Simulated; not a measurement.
# Geometry relaxation of AlBH₄ClOF (part 1 of 2)

- system: AlBH₄ClOF
- method: RKS PBE0-D4/6-31G*

The input holds or restrains some coordinates. It belongs to a series of runs on one base structure; here: pulled along the bonds that form and break, towards end A. Figures and captions count atoms from 1; the log counts them from 0 in places.

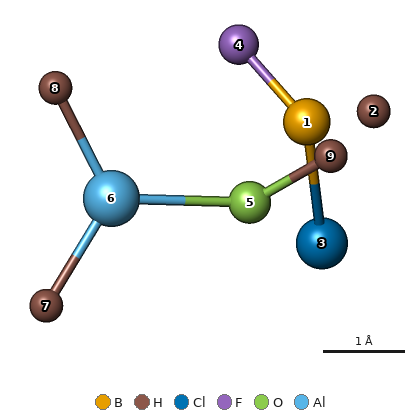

The input geometry (ball-and-stick view, seen at a tilt; atoms are numbered from 1 in the order of the input). Sticks mark near contacts.

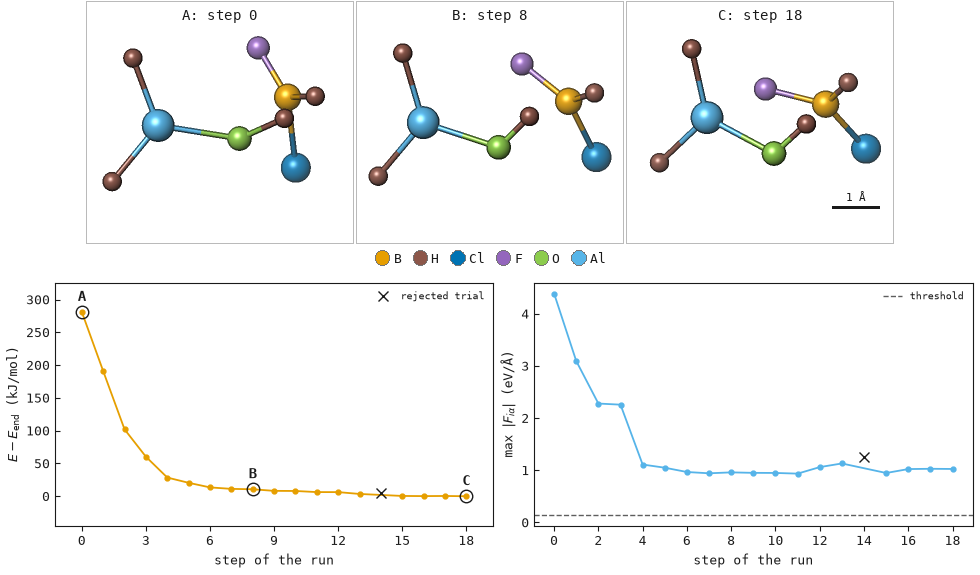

Frames of the restrained relaxation (ball-and-stick view, seen at a tilt) above the curves, on which the letters mark them (the first geometry is step 0 here and step 1 in the log).

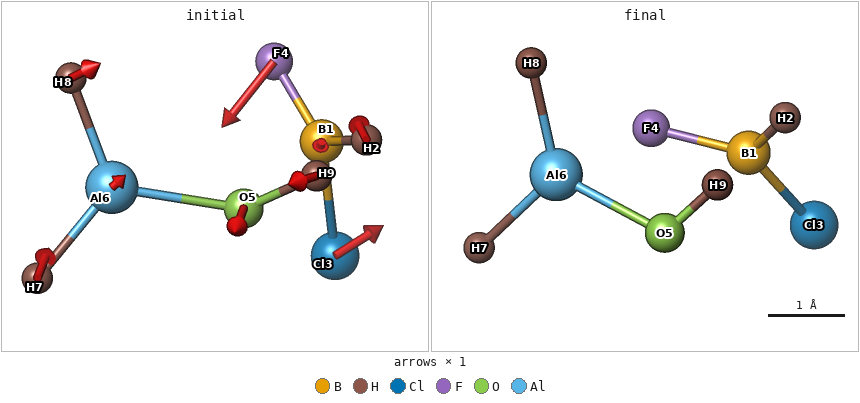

Before (left) and after (right) the restrained relaxation, at one scale (ball-and-stick view, seen at a tilt). The red arrows give the displacements, at true length. The atom that moves furthest after the best rigid fit is F4 (1.13 Å). Largest moves by element: F 1.13 Å, O 0.93 Å, Cl 0.82 Å, H 0.76 Å, Al 0.26 Å, B 0.25 Å. Among the contacts that change: B1–H2 1.540 → 1.190 Å, O5–H9 1.255 → 0.984 Å, B1–Cl3 1.860 → 1.727 Å, B1–F4 1.320 → 1.361 Å. New bonds form: B1–H2 (1.54 → 1.19 Å). Among the angles that change: Al6–O5–H9 130.6° → 113.5°, H7–Al6–H8 120.0° → 124.9°, O5–Al6–H7 120.0° → 115.1°. After 18 geometry steps the energy has fallen by 281.0 kJ/mol. Largest force component: 4.4 eV/Å at the start, 1 eV/Å at the end. The line search rejected the trial step at point 14 (counted from 0) and went back. (Atoms are counted from 1 in the order of the input.)

The input that produced these results follows, with the program's output.

## The input
```yaml
crystal:
  periodic: [false, false, false]
  atoms:
    - { symbol: B, position_ang: [0.0, 0.0, 0.0] }
    - { symbol: H, position_ang: [0.0, 0.0, 1.54] }
    - { symbol: Cl, position_ang: [1.6108, 0.0, -0.93] }
    - { symbol: F, position_ang: [-1.1431, 0.0, -0.66] }
    - { symbol: O, position_ang: [0.3597, -1.5824, 0.5392] }
    - { symbol: Al, position_ang: [-0.5035, -3.0545, 0.0327] }
    - { symbol: H, position_ang: [0.2998, -4.3239, -0.3878] }
    - { symbol: H, position_ang: [-2.0631, -3.0751, 0.0093] }
    - { symbol: H, position_ang: [0.1909, -0.8399, 1.537] }
basis:
  gaussian: { orbitals: "6-31G*" }
hamiltonian:
  xc: pbe0
  dispersion: d4
relax:
  f_tol: 0.15
  max_steps: 25
  restrain:
    - { distance: [0, 4], at: 2.61, k: 30.0 }
    - { distance: [8, 1], at: 1.86, k: 30.0 }
    - { distance: [0, 1], at: 1.19, k: 30.0 }
    - { distance: [8, 4], at: 1.01, k: 30.0 }
```

Launch command:
```bash
dft run input.yaml --threads 2 --pin off --max-ram 3072MiB --backend cpu --events-out ev --progress --plain --runs-dir out
```

## Output
```
The last accepted step is kept in [file] (removed where the run ends without a failure and the disk answers)
Engine: dft, aarch64-unknown-linux-gnu
Functional definition: PBE0
  parameter a = 0.25
  parameter kappa = 0.804
  parameter beta = 0.06672455060314922
  exchange = (1 - a)*pbe_x(kappa = kappa, mu = beta*pi^2/3) + a*exact_x
  correlation = pbe_c(beta = beta)
937 factors; integrals over basis functions are off by at most 5.8e-4 eV
mean field evaluation 1: about -24605.8126 eV, gradient 5.4e1 eV
mean field evaluation 2: about -24585.4183 eV, gradient 1.1e2 eV
mean field evaluation 4: about -24611.0568 eV, gradient 7.2e0 eV
mean field evaluation 8: about -24611.1607 eV, gradient 4.8e-2 eV
mean field evaluation 16: about -24611.1607 eV, gradient 6.6e-5 eV
mean field -24611.16068102 eV, -904.4434729836 hartree, gradient 6.6e-5 eV, S^2 0.000000; 0 other end points of the search recorded, 0 dependent functions left out
the calculation of the forces begins
reference -24611.16071467 eV, -904.4434742204 hartree; 28, 28 occupied and 63, 63 virtual orbitals, 937 factors
relax step   1: F+E_penalty+E_count = -24611.32666076 eV  Δ(F+E_penalty+E_count) = +0.000e0 eV  max|allowed force component| = 4.387e0 eV/Å  E_restraint = 29.84912687 eV  max|allowed force component, restraints' pulls added| = 3.590e1 eV/Å  Δτ_max = 0.0000 Å  (26 SCF iters, accepted)
  distance B 0 - O 4 = 1.7100 Å
  distance H 8 - H 1 = 0.8613 Å
  distance B 0 - H 1 = 1.5400 Å
  distance H 8 - O 4 = 1.2552 Å
these checks for a lower state are left out or cut short: starts, cluster_reference, orbital_swaps, neighbouring_geometries, increment
937 factors; integrals over basis functions are off by at most 6.3e-4 eV
mean field -24612.09009696 eV, -904.4776283892 hartree, gradient 1.2e-5 eV, S^2 0.000000; 0 other end points of the search recorded, 0 dependent functions left out
[... from here on the field's lines of each further geometry are left out, up to the last ...]
relax step   2: F+E_penalty+E_count = -24612.26133940 eV  Δ(F+E_penalty+E_count) = -9.347e-1 eV  max|allowed force component| = 3.095e0 eV/Å  E_restraint = 14.40083171 eV  max|allowed force component, restraints' pulls added| = 2.461e1 eV/Å  Δτ_max = 0.1948 Å  (34 SCF iters, accepted)
relax step   3: F+E_penalty+E_count = -24613.18230745 eV  Δ(F+E_penalty+E_count) = -9.210e-1 eV  max|allowed force component| = 2.279e0 eV/Å  E_restraint = 4.04397508 eV  max|allowed force component, restraints' pulls added| = 1.066e1 eV/Å  Δτ_max = 0.1948 Å  (34 SCF iters, accepted)
relax step   4: F+E_penalty+E_count = -24613.61504769 eV  Δ(F+E_penalty+E_count) = -4.327e-1 eV  max|allowed force component| = 2.258e0 eV/Å  E_restraint = 0.27054009 eV  max|allowed force component, restraints' pulls added| = 4.258e0 eV/Å  Δτ_max = 0.1944 Å  (29 SCF iters, accepted)
relax step   5: F+E_penalty+E_count = -24613.94406934 eV  Δ(F+E_penalty+E_count) = -3.290e-1 eV  max|allowed force component| = 1.111e0 eV/Å  E_restraint = 0.02942170 eV  max|allowed force component, restraints' pulls added| = 1.111e0 eV/Å  Δτ_max = 0.1945 Å  (28 SCF iters, accepted)
relax step   6: F+E_penalty+E_count = -24614.02723651 eV  Δ(F+E_penalty+E_count) = -8.317e-2 eV  max|allowed force component| = 1.050e0 eV/Å  E_restraint = 0.01766068 eV  max|allowed force component, restraints' pulls added| = 6.330e-1 eV/Å  Δτ_max = 0.1903 Å  (28 SCF iters, accepted)
relax step   7: F+E_penalty+E_count = -24614.09973598 eV  Δ(F+E_penalty+E_count) = -7.250e-2 eV  max|allowed force component| = 9.675e-1 eV/Å  E_restraint = 0.01440566 eV  max|allowed force component, restraints' pulls added| = 3.884e-1 eV/Å  Δτ_max = 0.1999 Å  (29 SCF iters, accepted)
relax step   8: F+E_penalty+E_count = -24614.12312795 eV  Δ(F+E_penalty+E_count) = -2.339e-2 eV  max|allowed force component| = 9.428e-1 eV/Å  E_restraint = 0.01333462 eV  max|allowed force component, restraints' pulls added| = 2.427e-1 eV/Å  Δτ_max = 0.1220 Å  (29 SCF iters, accepted)
relax step   9: F+E_penalty+E_count = -24614.12926690 eV  Δ(F+E_penalty+E_count) = -6.139e-3 eV  max|allowed force component| = 9.604e-1 eV/Å  E_restraint = 0.01254223 eV  max|allowed force component, restraints' pulls added| = 4.573e-1 eV/Å  Δτ_max = 0.1467 Å  (28 SCF iters, accepted)
relax step  10: F+E_penalty+E_count = -24614.15457272 eV  Δ(F+E_penalty+E_count) = -2.531e-2 eV  max|allowed force component| = 9.513e-1 eV/Å  E_restraint = 0.01522884 eV  max|allowed force component, restraints' pulls added| = 1.706e-1 eV/Å  Δτ_max = 0.2000 Å  (28 SCF iters, accepted)
relax step  11: F+E_penalty+E_count = -24614.15625473 eV  Δ(F+E_penalty+E_count) = -1.682e-3 eV  max|allowed force component| = 9.494e-1 eV/Å  E_restraint = 0.01505310 eV  max|allowed force component, restraints' pulls added| = 1.492e-1 eV/Å  Δτ_max = 0.0118 Å  (23 SCF iters, accepted)
relax step  12: F+E_penalty+E_count = -24614.17397616 eV  Δ(F+E_penalty+E_count) = -1.772e-2 eV  max|allowed force component| = 9.363e-1 eV/Å  E_restraint = 0.02057100 eV  max|allowed force component, restraints' pulls added| = 3.068e-1 eV/Å  Δτ_max = 0.1951 Å  (28 SCF iters, accepted)
relax step  13: F+E_penalty+E_count = -24614.17438660 eV  Δ(F+E_penalty+E_count) = -4.104e-4 eV  max|allowed force component| = 1.061e0 eV/Å  E_restraint = 0.00921227 eV  max|allowed force component, restraints' pulls added| = 3.729e-1 eV/Å  Δτ_max = 0.1701 Å  (29 SCF iters, accepted)
relax step  14: F+E_penalty+E_count = -24614.20330323 eV  Δ(F+E_penalty+E_count) = -2.892e-2 eV  max|allowed force component| = 1.131e0 eV/Å  E_restraint = 0.01252231 eV  max|allowed force component, restraints' pulls added| = 4.492e-1 eV/Å  Δτ_max = 0.1952 Å  (28 SCF iters, accepted)
relax step  15: F+E_penalty+E_count = -24614.18077097 eV  Δ(F+E_penalty+E_count) = +2.253e-2 eV  max|allowed force component| = 1.250e0 eV/Å  E_restraint = 0.03995723 eV  max|allowed force component, restraints' pulls added| = 9.834e-1 eV/Å  Δτ_max = 0.1926 Å  (29 SCF iters, rejected (line search))
relax step  16: F+E_penalty+E_count = -24614.23481361 eV  Δ(F+E_penalty+E_count) = -3.151e-2 eV  max|allowed force component| = 9.485e-1 eV/Å  E_restraint = 0.02045137 eV  max|allowed force component, restraints' pulls added| = 3.614e-1 eV/Å  Δτ_max = 0.0952 Å  (28 SCF iters, accepted)
relax step  17: F+E_penalty+E_count = -24614.23741589 eV  Δ(F+E_penalty+E_count) = -2.602e-3 eV  max|allowed force component| = 1.024e0 eV/Å  E_restraint = 0.01856619 eV  max|allowed force component, restraints' pulls added| = 2.554e-1 eV/Å  Δτ_max = 0.0461 Å  (29 SCF iters, accepted)
relax step  18: F+E_penalty+E_count = -24614.23531592 eV  Δ(F+E_penalty+E_count) = +2.100e-3 eV  max|allowed force component| = 1.029e0 eV/Å  E_restraint = 0.01600457 eV  max|allowed force component, restraints' pulls added| = 3.262e-1 eV/Å  Δτ_max = 0.0453 Å  (29 SCF iters, accepted)
the calculation of the forces begins
reference -24614.08508996 eV, -904.5509430300 hartree; 28, 28 occupied and 63, 63 virtual orbitals, 937 factors
relax step  19: F+E_penalty+E_count = -24614.23952767 eV  Δ(F+E_penalty+E_count) = -4.212e-3 eV  max|allowed force component| = 1.026e0 eV/Å  E_restraint = 0.01768524 eV  max|allowed force component, restraints' pulls added| = 6.856e-2 eV/Å  Δτ_max = 0.0162 Å  (30 SCF iters, accepted)
  distance B 0 - O 4 = 2.5960 Å
  distance H 8 - H 1 = 1.8771 Å
  distance B 0 - H 1 = 1.1896 Å
  distance H 8 - O 4 = 0.9837 Å
937 factors; integrals over basis functions are off by at most 4.9e-4 eV
mean field -24614.08505550 eV, -904.5509417635 hartree, gradient 2.0e-5 eV, S^2 0.000000; 1 other end points of the search recorded, 0 dependent functions left out
the calculation of the forces begins
reference -24614.08508996 eV, -904.5509430300 hartree; 28, 28 occupied and 63, 63 virtual orbitals, 937 factors
Total energy: -24614.23956213 eV, -904.5566197776 hartree
Atom 0 at     0.137895    -0.008307    -0.175123 Å, force     0.021819    -0.381951     0.239861 eV/Å
Atom 1 at    -0.255501     0.192745     0.929394 Å, force    -0.066726     0.471323    -0.269343 eV/Å
Atom 2 at     1.456354     0.842890    -0.896524 Å, force    -0.066613    -0.040989     0.030347 eV/Å
Atom 3 at    -0.555569    -0.893723    -0.942170 Å, force     0.068557     0.044377    -0.011665 eV/Å
Atom 4 at     0.525443    -2.129894     1.269818 Å, force    -0.396659     0.929181     0.202053 eV/Å
Atom 5 at    -0.596255    -2.857651     0.142996 Å, force     0.012957    -0.002952    -0.004470 eV/Å
Atom 6 at     0.063628    -3.792287    -0.951986 Å, force    -0.005010     0.000174     0.000137 eV/Å
Atom 7 at    -2.149752    -2.812655     0.487125 Å, force    -0.003623     0.006657     0.007321 eV/Å
Atom 8 at     0.125257    -1.416917     1.816871 Å, force     0.435297    -1.025820    -0.194241 eV/Å
Dipole moment:    -0.203669     0.411162     0.069099 e Å
```

## Trajectory as extended XYZ (Å, eV, eV/Å), 19 frames, from step=1 to step=19
```
9
Properties=species:S:1:pos:R:3:forces:R:3 step=1 energy=-24611.32666
B     0.0000    0.0000    0.0000    2.4802  -4.3873   0.7469
H     0.0000    0.0000    1.5400   -0.7187   4.1104  -0.6962
Cl    1.6108    0.0000   -0.9300   -0.9372   1.9393   0.2883
F    -1.1431    0.0000   -0.6600   -0.1033   0.9863   0.4848
O     0.3597   -1.5824    0.5392   -1.4470  -0.8636   0.4548
Al   -0.5035   -3.0545    0.0327    0.3944   0.6825   0.1752
H     0.2998   -4.3239   -0.3878    0.3233  -0.2372  -0.0248
H    -2.0631   -3.0751    0.0093   -0.4166   0.1038   0.0515
H     0.1909   -0.8399    1.5370    0.4249  -2.3343  -1.4803
9
Properties=species:S:1:pos:R:3:forces:R:3 step=2 energy=-24612.26134
B    -0.0076    0.0961    0.0250    1.7845  -2.5073   1.3431
H    -0.0372    0.1751    1.4631   -0.1706   1.9313  -2.3726
Cl    1.5985    0.0200   -0.9237   -1.2004   1.4716   0.5173
F    -1.1425    0.0122   -0.6529    0.1377   0.6520   0.3294
O     0.3884   -1.7042    0.6112   -0.8523   1.7697   3.0950
Al   -0.5100   -3.0681    0.0285   -0.0445  -0.0953   0.2165
H     0.3029   -4.3275   -0.3884    0.3086  -0.2598  -0.1726
H    -2.0680   -3.0739    0.0099   -0.4349   0.1327   0.0078
H     0.2270   -1.0056    1.5077    0.4719  -3.0949  -2.9639
```

The PBE0-D4/6-31G* relaxation behind this (9 atoms in its input) took 52 s on 2 threads of Arm Neoverse V2, with a peak memory of 0.19 GiB. The host was shared with other jobs. The program was a development build.
